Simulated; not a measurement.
## Electronic structure of H$_{5}$OPSi (SMILES [SiH3]OP) in real space

The calculation's input:

```
basis:
  gaussian:
    orbitals: def2-TZVPD
crystal:
  periodic: [false, false, false]
  atoms:
    - {symbol: O, position_ang: [0.082333, 1.137612, 0.462207]}
    - {symbol: P, position_ang: [-1.402917, 1.889332, 0.745977]}
    - {symbol: Si, position_ang: [1.260353, 0.654727, 1.573546]}
    - {symbol: H, position_ang: [2.377653, 0.041371, 0.792991]}
    - {symbol: H, position_ang: [0.686366, -0.346605, 2.535745]}
    - {symbol: H, position_ang: [1.757739, 1.840873, 2.350465]}
    - {symbol: H, position_ang: [-0.994744, 2.920373, 1.690682]}
    - {symbol: H, position_ang: [-1.899652, 1.073804, 1.846104]}
hamiltonian:
  xc: pbe0
output: {forces: true, orbitals: {seedname: orbitals}}
```

Command:

```sh
dft run input.yaml --threads 1 --pin off --max-ram 2610MiB --events-out events.jsonl --progress --plain --runs-dir runs
```

Geometry: BLYP-D3(BJ)/def2-SVP.

Method: isolated molecule in a Gaussian basis; Kohn-Sham density functional theory, functional PBE0.

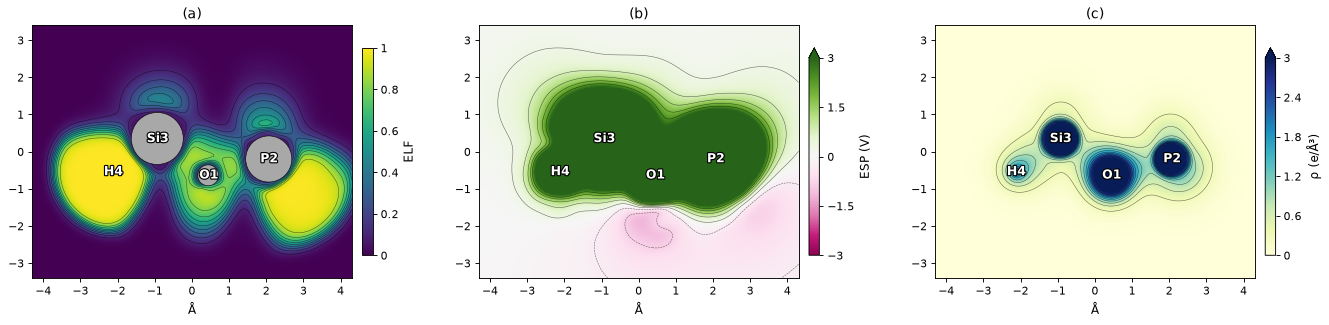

Figure 1. (a) electron localisation function; (b) electrostatic potential; (c) total electron density on the plane of atoms P2, O1 and Si3. Grey discs cover the atomic cores in the ELF map.

Q: Interpret the plot.

A:
- The section cuts through O, P, Si and H sites.
- P–O (1.69 Å): ρ at the midpoint is about 1.2 e/Å³; the ELF peaks at about 0.85 between the atoms, as expected for a shared but strongly polarised pair.
- Si–O (1.69 Å): ρ at the midpoint is about 1.1 e/Å³; the ELF peaks at about 0.85 between the atoms: a shared but strongly polarised pair.
- Si–H (1.49 Å): ρ is about 0.82 e/Å³ halfway; the ELF climbs to about 1 towards the hydrogen, as it does in any bond to H.
- The ELF also peaks beside O1 and P2, away from the bonds: lone-pair regions.
- In this plane, outside the dense part of the molecule, the potential is most negative (−1.2 V) near O1.

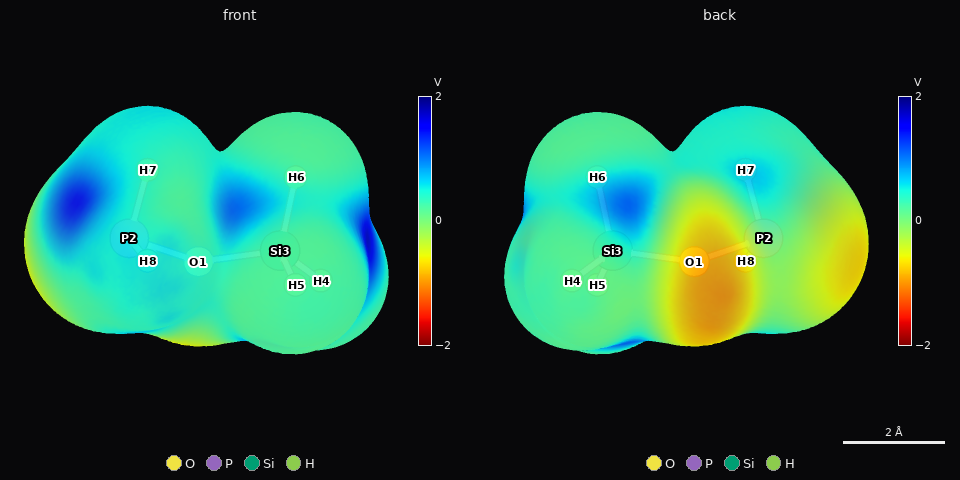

Figure 2. The molecular electrostatic potential painted on the density surface at 0.002 e/bohr³, seen from the front and from behind; the colour scale runs from red (negative) to blue (positive).

Q: Which sites attract a positive test charge, and which a negative one?

A: A positive charge is drawn to the negative regions and a negative charge to the positive ones. The most negative region (about −1.0 V) lies over O1, the most positive (about +1.6 V) over Si3. O1 is a likely acceptor of a hydrogen bond.

Q: How polar is the molecule by this calculation?

A: Its dipole moment is 1.19 D.

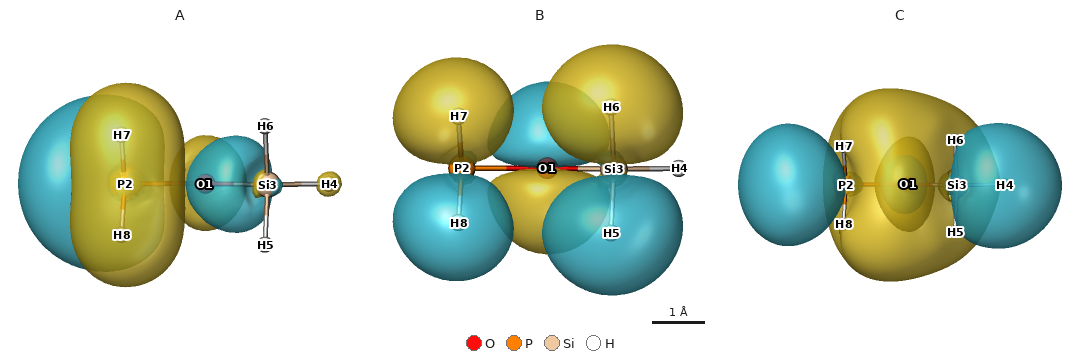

Figure 3. Three frontier orbitals at ±0.05 Å⁻³ᐟ² (yellow and cyan are the two phases), in no order.

Q: Which picture is the HOMO−1, the HOMO and the LUMO?

A: B is the HOMO−1 (−8.85 eV). Its weight (Hirshfeld) is mainly on O1 (about 40 %), Si3 (about 15 %), P2 (about 10 %), H5 (about 10 %), H6 (about 10 %), H7 (about 5 %) and H8 (about 5 %). A is the HOMO (−7.62 eV). Its weight (Hirshfeld) is mainly on P2 (about 70 %), O1 (about 10 %), H7 (about 10 %) and H8 (about 10 %); largely a lone pair of P2. C is the LUMO (−0.89 eV). Its weight (Hirshfeld) is mainly on P2 (about 45 %), Si3 (about 30 %) and O1 (about 10 %).

Q: What is the HOMO–LUMO gap?

A: 6.73 eV between the orbital energies.

The run behind this (8 atoms in its input) needed 7.2 s of wall time on one thread of Arm Neoverse V1. The host was shared, and the program was a development build.
